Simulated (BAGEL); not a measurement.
# One shape, several levels: C2HClN− (SMILES N#C[CH-]Cl)

We compute a comparison of 6 runs (HF/3-21G, HF/def2-SVP, HF/6-311G**, B3LYP/pcseg-1, PBE0/def2-SVP, RI-MP2/cc-pVDZ) of C2HClN−. 

The results are computed with BAGEL 1.2.2.

4 further runs of the same task are left out: 3 that didn't finish, 1 set aside as unsound or not needed.

## (1) Starting point

C2HClN−: 5 atoms, total charge -1, spin state singlet. SMILES: `N#C[CH-]Cl`. The shape is that of a GFN2-xTB optimisation.

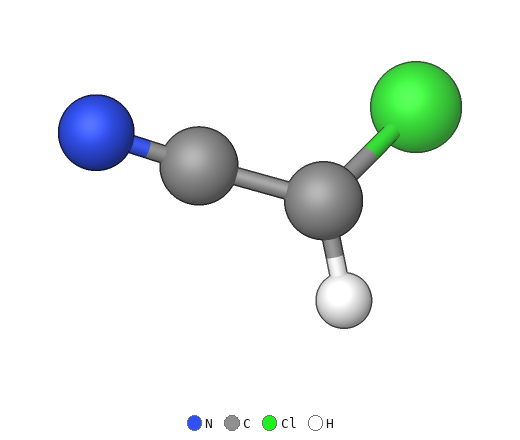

Viewed from a chosen angle; nitrogen blue, carbon grey, chlorine green, hydrogen white.

## (2) The energy at HF/3-21G (run 1)

calc.json reads:

```json
{ "bagel": [

{
  "title": "molecule",
  "basis": "3-21g",
  "df_basis": "qzvpp-jkfit",
  "angstrom": false,
  "geometry": [
    { "atom": "N", "xyz": [     1.62429519,    -0.40823753,     3.45375795 ] },
    { "atom": "C", "xyz": [     0.76188088,    -0.25639804,     1.42252913 ] },
    { "atom": "C", "xyz": [     0.18991748,     0.13634374,    -1.05917260 ] },
    { "atom": "Cl", "xyz": [    -2.60931494,     2.05311185,    -1.55356274 ] },
    { "atom": "H", "xyz": [     0.03322139,    -1.52482001,    -2.26355175 ] }
  ]
},

{
  "title": "hf",
  "charge": -1,
  "df": false
},

{
  "title": "print",
  "file": "orbitals.molden",
  "orbitals": true
}

]}
```

Launch:

```sh
BAGEL_NUM_THREADS=1 BAGEL calc.json > calc.out
```

The program printed:

```text
* using 1 threads per process

  ===============================================================
  ===============================================================

  *** Geometry ***

  { "atom" : "N", "xyz" : [      1.624295,     -0.408238,      3.453758 ] },
  { "atom" : "C", "xyz" : [      0.761881,     -0.256398,      1.422529 ] },
  { "atom" : "C", "xyz" : [      0.189917,      0.136344,     -1.059173 ] },
  { "atom" : "Cl", "xyz" : [     -2.609315,      2.053112,     -1.553563 ] },
  { "atom" : "H", "xyz" : [      0.033221,     -1.524820,     -2.263552 ] },

  Number of auxiliary basis functions:      373

  Since a DF basis is specified, we compute 2- and 3-index integrals:
    o Being stored without compression. Storage requirement is 0.005 GB

  Number of basis functions:       42
  Number of electrons      :       37

    * METHOD: MOLECULE                             0.09

  *** RHF ***

  === Nuclear Repulsion ===
   118.0502409895

      * DIIS with orbital gradients will be used.

  === RHF iteration (3-21g) ===
      0       -580.63114636          0.05548110           0.05
      1       -585.65789182          0.07984342           0.03
      2       -587.10976883          0.01488089           0.03
      3       -587.24234546          0.00641788           0.03
      4       -587.26438780          0.00338272           0.03
      5       -587.27584510          0.00196702           0.03
      6       -587.28048662          0.00091124           0.03
      7       -587.28122109          0.00040263           0.03
      8       -587.28134022          0.00022084           0.03
      9       -587.28138266          0.00009156           0.03
     10       -587.28138976          0.00003010           0.03
     11       -587.28139036          0.00001279           0.03
     12       -587.28139041          0.00000575           0.03
     13       -587.28139044          0.00000328           0.03
     14       -587.28139044          0.00000162           0.03
     15       -587.28139044          0.00000071           0.03
     16       -587.28139044          0.00000032           0.03
     17       -587.28139044          0.00000018           0.03
     18       -587.28139044          0.00000008           0.03
     19       -587.28139044          0.00000003           0.03
     20       -587.28139044          0.00000001           0.02
     21       -587.28139044          0.00000001           0.02
    * SCF iteration converged.

    * Permanent dipole moment:
           (    0.909655,     0.144143,     0.801085) a.u.

    * METHOD: HF                                   0.71

    * METHOD: PRINT                                0.01

  ===============================================================
```

It took 1.1 s on 1 thread of AMD EPYC 7R13 (Zen 3), shared host; peak memory 0.078 GiB.

## (3) The energy at HF/def2-SVP (run 2)

calc.json reads:

```json
{ "bagel": [

{
  "title": "molecule",
  "basis": "svp",
  "df_basis": "qzvpp-jkfit",
  "angstrom": true,
  "geometry": [
    { "atom": "N", "xyz": [    0.859540,   -0.216030,    1.827650 ] },
    { "atom": "C", "xyz": [    0.403170,   -0.135680,    0.752770 ] },
    { "atom": "C", "xyz": [    0.100500,    0.072150,   -0.560490 ] },
    { "atom": "Cl", "xyz": [   -1.380790,    1.086460,   -0.822110 ] },
    { "atom": "H", "xyz": [    0.017580,   -0.806900,   -1.197820 ] }
  ]
},
{
  "title": "hf",
  "charge": -1,
  "df": false
},
{
  "title": "print",
  "file": "orbitals.molden",
  "orbitals": true
}

]}
```

Launch:

```sh
BAGEL_NUM_THREADS=1 BAGEL calc.json > calc.out
```

The program printed:

```text
* using 1 threads per process

  ===============================================================
  ===============================================================

  *** Geometry ***

  { "atom" : "N", "xyz" : [      1.624295,     -0.408238,      3.453758 ] },
  { "atom" : "C", "xyz" : [      0.761881,     -0.256398,      1.422529 ] },
  { "atom" : "C", "xyz" : [      0.189917,      0.136344,     -1.059173 ] },
  { "atom" : "Cl", "xyz" : [     -2.609315,      2.053112,     -1.553563 ] },
  { "atom" : "H", "xyz" : [      0.033221,     -1.524820,     -2.263552 ] },

  Number of auxiliary basis functions:      373

  Since a DF basis is specified, we compute 2- and 3-index integrals:
    o Being stored without compression. Storage requirement is 0.013 GB

  Number of basis functions:       65
  Number of electrons      :       37

    * METHOD: MOLECULE                             0.10

  *** RHF ***

  === Nuclear Repulsion ===
   118.0502410100

      * DIIS with orbital gradients will be used.

  === RHF iteration (svp) ===
      0       -581.36528923          0.05449985           0.15
      1       -587.45068531          0.07281499           0.15
      2       -589.60542986          0.02103485           0.15
      3       -589.89924100          0.00837814           0.15
      4       -589.94245487          0.00432909           0.15
      5       -589.96135677          0.00222714           0.15
      6       -589.96932098          0.00117536           0.14
      7       -589.97244354          0.00050620           0.14
      8       -589.97285590          0.00025811           0.14
      9       -589.97297677          0.00011788           0.14
     10       -589.97299406          0.00006939           0.14
     11       -589.97299899          0.00003364           0.14
     12       -589.97299984          0.00001155           0.14
     13       -589.97299996          0.00000460           0.14
     14       -589.97299997          0.00000226           0.13
     15       -589.97299998          0.00000094           0.13
     16       -589.97299998          0.00000055           0.13
     17       -589.97299998          0.00000036           0.13
     18       -589.97299998          0.00000015           0.13
     19       -589.97299998          0.00000006           0.13
     20       -589.97299998          0.00000003           0.12
     21       -589.97299998          0.00000001           0.12
     22       -589.97299998          0.00000001           0.12
    * SCF iteration converged.

    * Permanent dipole moment:
           (    1.090313,    -0.053569,     0.994824) a.u.

    * METHOD: HF                                   3.30

    * METHOD: PRINT                                0.01

  ===============================================================
```

Run time: 3.9 s. Hardware: 1 thread of AMD EPYC 7R13 (Zen 3), shared host; peak memory 0.078 GiB.

Runs 3 to 4 aren't shown in full; the table further down has their settings and results.

## (4) A single-point energy at PBE0/def2-SVP (density fitting with qzvpp-jkfit) (run 5)

input.json reads:

```json
{ "bagel": [

{
  "title": "molecule",
  "basis": "svp",
  "df_basis": "qzvpp-jkfit",
  "angstrom": false,
  "geometry": [
    { "atom": "N", "xyz": [  1.62429519, -0.40823753,  3.45375795 ] },
    { "atom": "C", "xyz": [  0.76188088, -0.25639804,  1.42252913 ] },
    { "atom": "C", "xyz": [  0.18991748,  0.13634374, -1.05917260 ] },
    { "atom": "Cl", "xyz": [ -2.60931494,  2.05311185, -1.55356274 ] },
    { "atom": "H", "xyz": [  0.03322139, -1.52482001, -2.26355175 ] }
  ]
},
{ "title": "ks", "xc_func": "pbe0", "charge": -1 },
{ "title": "print", "file": "orbitals.molden", "orbitals": true }

]}
```

Launch:

```sh
BAGEL_NUM_THREADS=1 BAGEL input.json > input.out
```

The program printed:

```text
* using 1 threads per process

  ===============================================================
  ===============================================================

  *** Geometry ***

  { "atom" : "N", "xyz" : [      1.624295,     -0.408238,      3.453758 ] },
  { "atom" : "C", "xyz" : [      0.761881,     -0.256398,      1.422529 ] },
  { "atom" : "C", "xyz" : [      0.189917,      0.136344,     -1.059173 ] },
  { "atom" : "Cl", "xyz" : [     -2.609315,      2.053112,     -1.553563 ] },
  { "atom" : "H", "xyz" : [      0.033221,     -1.524820,     -2.263552 ] },

  Number of auxiliary basis functions:      373

  Since a DF basis is specified, we compute 2- and 3-index integrals:
    o Being stored without compression. Storage requirement is 0.013 GB

  Number of basis functions:       65
  Number of electrons      :       37

    * METHOD: MOLECULE                             0.13

  *** Kohn-Sham DFT ***

    * Removing 8091 points whose weight is below 1.00e-10
    * Grid points: 66439

  === Nuclear Repulsion ===
   118.0502409895

       - DIIS with orbital gradients will be used.

  === KS iteration (pbe0 / svp) ===
      0       -548.28712468          0.14542650           0.22
      1       -468.81958417          0.24617151           0.20
      2       -518.40810481          0.11428284           0.19
      3       -555.35827590          0.17818604           0.36
      4       -562.78414324          0.15921627           0.18
      5       -561.50782135          0.16335630           0.18
      6       -561.95122180          0.16146022           0.18
      7       -562.26921437          0.16358463           0.18
      8       -519.46979491          0.14386790           0.19
      9       -572.55708022          0.12956337           0.22
     10       -575.91625257          0.12272224           0.18
     11       -576.95172492          0.11689952           0.18
     12       -578.75743193          0.11869489           0.18
     13       -575.90114182          0.12755145           0.18
     14       -518.52746327          0.14470900           0.19
     15       -574.65189066          0.13377171           0.18
[... 33 lines of this table left out ...]
     49       -591.18618346          0.00000261           0.20
     50       -591.18618346          0.00000059           0.20
     51       -591.18618346          0.00000021           0.19
     52       -591.18618346          0.00000007           0.19
     53       -591.18618346          0.00000006           0.19
     54       -591.18618346          0.00000003           0.20
     55       -591.18618346          0.00000001           0.19
     56       -591.18618346          0.00000001           0.19
    * SCF iteration converged.

    * Permanent dipole moment:
           (    1.102332,    -0.136535,     1.007680) a.u.

    * METHOD: KS                                  11.35

    * METHOD: PRINT                                0.01

  ===============================================================
```

It took 12 s on 1 thread of AMD EPYC 7R13 (Zen 3), shared host; peak memory 0.23 GiB.

## (5) Energy and forces at RI-MP2/cc-pVDZ (density fitting with cc-pvdz-jkfit) (run 6)

mp2.json reads:

```json
{ "bagel": [

{
  "title": "molecule",
  "basis": "cc-pvdz.json",
  "df_basis": "cc-pvdz-jkfit",
  "angstrom": "true",
  "geometry": [
    { "atom": "N", "xyz": [       0.859540,      -0.216030,       1.827650 ] },
    { "atom": "C", "xyz": [       0.403170,      -0.135680,       0.752770 ] },
    { "atom": "C", "xyz": [       0.100500,       0.072150,      -0.560490 ] },
    { "atom": "Cl", "xyz": [      -1.380790,       1.086460,      -0.822110 ] },
    { "atom": "H", "xyz": [       0.017580,      -0.806900,      -1.197820 ] }
  ]
},

{
  "title": "force",
  "method": [
    {
      "title": "mp2",
      "charge": -1,
      "ncore": 8
    }
  ]
}

]}
```

The basis set cc-pVDZ is read from a file made from the Basis Set Exchange's data (not shown).

Launch:

```sh
BAGEL_NUM_THREADS=1 BAGEL mp2.json > mp2.out
```

The program printed:

```text
* using 1 threads per process

  ===============================================================
  ===============================================================

  *** Geometry ***

  { "atom" : "N", "xyz" : [      1.624295,     -0.408238,      3.453758 ] },
  { "atom" : "C", "xyz" : [      0.761881,     -0.256398,      1.422529 ] },
  { "atom" : "C", "xyz" : [      0.189917,      0.136344,     -1.059173 ] },
  { "atom" : "Cl", "xyz" : [     -2.609315,      2.053112,     -1.553563 ] },
  { "atom" : "H", "xyz" : [      0.033221,     -1.524820,     -2.263552 ] },

  Number of auxiliary basis functions:      345

  Since a DF basis is specified, we compute 2- and 3-index integrals:
    o Being stored without compression. Storage requirement is 0.012 GB

  Number of basis functions:       65
  Number of electrons      :       37

    * METHOD: MOLECULE                             0.11

  The gradients will be computed analytically.

  *** RHF ***

  === Nuclear Repulsion ===
   118.0502410100

      * DIIS with orbital gradients will be used.

  === RHF iteration (cc-pvdz.json) ===
      0       -590.06522442          0.01631952           0.03
      1       -590.16340163          0.01494920           0.03
      2       -590.23620424          0.00245628           0.03
      3       -590.23910405          0.00105346           0.03
      4       -590.23968431          0.00023719           0.03
      5       -590.23975072          0.00011516           0.03
      6       -590.23976776          0.00006076           0.03
      7       -590.23977251          0.00002257           0.03
      8       -590.23977346          0.00001188           0.02
      9       -590.23977370          0.00000488           0.02
     10       -590.23977373          0.00000269           0.02
     11       -590.23977374          0.00000137           0.02
     12       -590.23977374          0.00000062           0.02
     13       -590.23977374          0.00000032           0.02
     14       -590.23977374          0.00000013           0.02
     15       -590.23977374          0.00000007           0.02
     16       -590.23977374          0.00000004           0.02
     17       -590.23977374          0.00000002           0.02
     18       -590.23977374          0.00000001           0.02
     19       -590.23977374          0.00000000           0.02
    * SCF iteration converged.

    * Permanent dipole moment:
           (    0.976517,    -0.011519,     0.939677) a.u.

  === DF-MP2 calculation ===

    * freezing 8 orbitals

      MP2 correlation energy:   -0.5496156928

    * Permanent dipole moment: MP2 unrelaxed
           (    0.969387,    -0.021864,     0.912751) a.u.

  === Z-vector iteration ===

      0     0.00065734611435           0.01
      1     0.00024850845169           0.01
      2     0.00010872488583           0.01
      3     0.00004851474983           0.01
      4     0.00001830399093           0.01
      5     0.00000679398089           0.01
      6     0.00000221116159           0.01
      7     0.00000069709157           0.01
      8     0.00000019273379           0.01
      9     0.00000007216908           0.01
     10     0.00000003112109           0.01
     11     0.00000001364566           0.01
     12     0.00000000497368           0.00

    * Permanent dipole moment: MP2 relaxed
           (    0.989246,    -0.097454,     0.863932) a.u.

  * Nuclear energy gradient

    o Atom   0
        x         -0.0206591868
        y          0.0088732933
        z         -0.0660484637
    o Atom   1
        x          0.0052464365
        y         -0.0031845654
        z          0.0206612396
    o Atom   2
        x          0.0075550962
        y         -0.0083318910
        z          0.0431521671
    o Atom   3
        x          0.0064602961
        y         -0.0033149102
        z          0.0006883885
    o Atom   4
        x          0.0013973581
        y          0.0059580734
        z          0.0015466686

    * METHOD: FORCE                                1.26

  ===============================================================
```

Wall time 1.7 s (1 thread of AMD EPYC 7R13 (Zen 3), shared host); peak memory 0.14 GiB.

## (6) The series

```
run                                                level  integral approximation      task  energy (Eh)  HOMO energy (eV)  LUMO energy (eV)  HOMO–LUMO gap (eV)  wall time
  1                                             HF/3-21G                    none    energy  -587.281390             -2.12             10.10               12.23      1.1 s
  2                                          HF/def2-SVP                    none    energy  -589.973000             -2.33             10.16               12.48      3.9 s
  3                                          HF/6-311G**                    none    energy  -590.266777             -2.61              9.07               11.68      9.3 s
  4     B3LYP/pcseg-1 (density fitting with qzvpp-jkfit)             qzvpp-jkfit    energy  -591.729371              0.38              4.97                4.60      5.7 s
  5     PBE0/def2-SVP (density fitting with qzvpp-jkfit)             qzvpp-jkfit    energy  -591.186183              0.57              5.89                5.32       12 s
  6  RI-MP2/cc-pVDZ (density fitting with cc-pvdz-jkfit)           cc-pvdz-jkfit  gradient  -590.789389                 –                 –                   –      1.7 s
```

## (7) Summary of results

```
                                          quantity          value
                               run 6: total energy  -590.78939 Eh
run 6: correlation energy (8 core orbitals frozen)     -549.6 mEh
                   run 6: largest force on an atom     3.588 eV/Å
```

What this shows: Over runs 1, 2, 3, 4, 5 the HOMO–LUMO gap runs from 4.60 eV (B3LYP/pcseg-1) to 12.48 eV (HF/def2-SVP). The two ends differ in method and basis. The empty levels of an anion lie above zero and hang on the basis. Totals of different functionals can't be ranked against each other. In runs 4, 5 the HOMO lies above zero, so the outermost electron may be held by the basis alone. All runs together took 34 s, the longest 12 s.
